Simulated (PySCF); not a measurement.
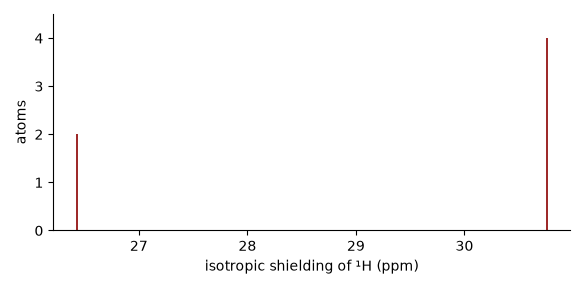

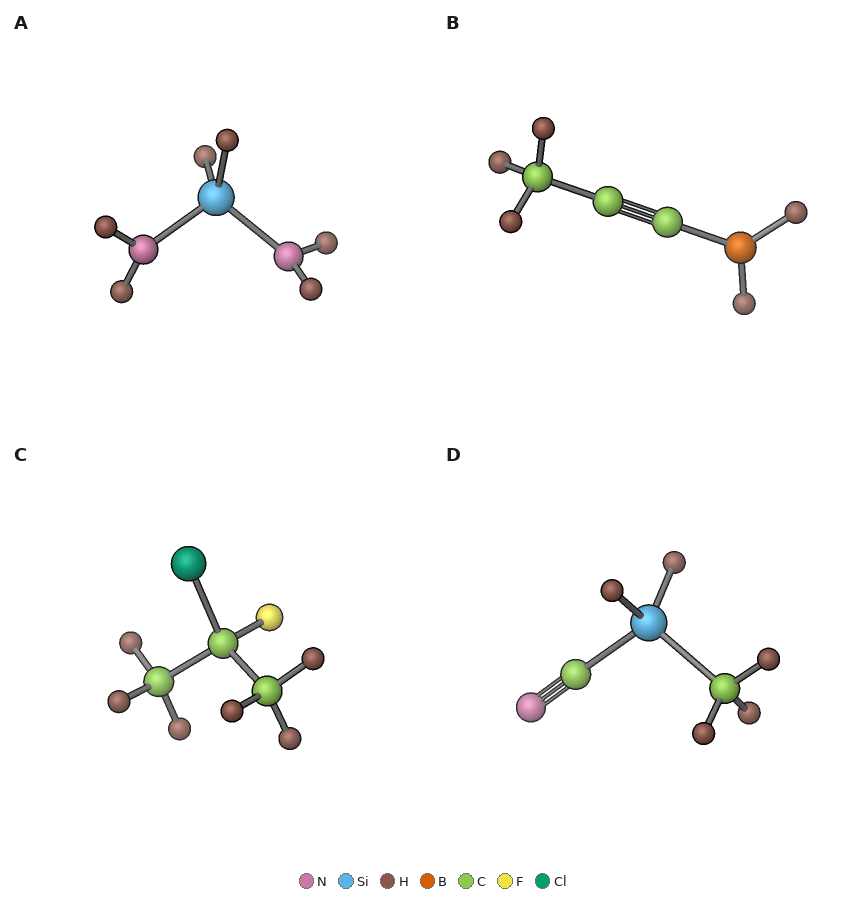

The sticks are computed shieldings of one of the molecules, for one fixed geometry (PBE0-D3(BJ)/def2-SVP) with near-equal lines merged to their mean. Low shielding means a high chemical shift. Method: GIAO PBE0/pcSseg-1 NMR shielding, non-relativistic, IEF-PCM cyclohexane (PySCF 2.14.0).

Question: Match the spectrum to a structure.

Answer: A, `N[SiH2]N`. Its 6 H atoms give lines at 26.43 (2 atoms), 30.76 (4 atoms) ppm.

Time and hardware: 4 timed runs behind this (PBE0/pcSseg-1 NMR shielding; inputs of 9 to 11 atoms) took 5.8 to 16 s of wall time each, on one thread (processor not recorded).
